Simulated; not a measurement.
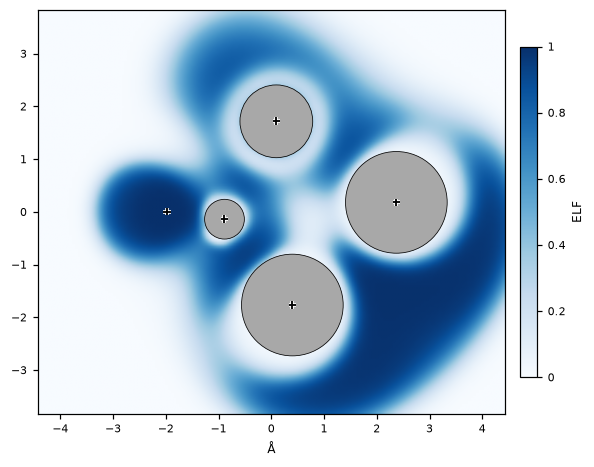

The ELF on a plane through atoms (crosses mark nuclei in the plane; grey discs cover the cores).

Computed with an electronic-structure code, isolated molecule in a Gaussian basis; Kohn-Sham density functional theory, functional PBE0.

Candidates:
A. CH3GeLi2 (charge −1)
B. AlHNZn (doublet)
C. CHMg2Te (doublet)

Q: Which system is this?

A: Candidate C: CHMg2Te on the molecular plane, which holds C, Mg, Te and H. C–Mg (2.07 Å): the ELF peaks at about 0.95 in the valence shell of C, 0.8 Å from its nucleus, and is about 0.65 at the midpoint. C–Te (2.10 Å): the ELF peaks at about 0.85 between the atoms; a covalent bond.

Cost: 3 timed runs behind this took 1.7 to 23 s of wall time each, on 1 to 2 threads of Intel Xeon 6975P-C (Granite Rapids) or Intel Xeon Platinum 8259CL (Skylake/Cascade Lake). Shared hosts; development build.
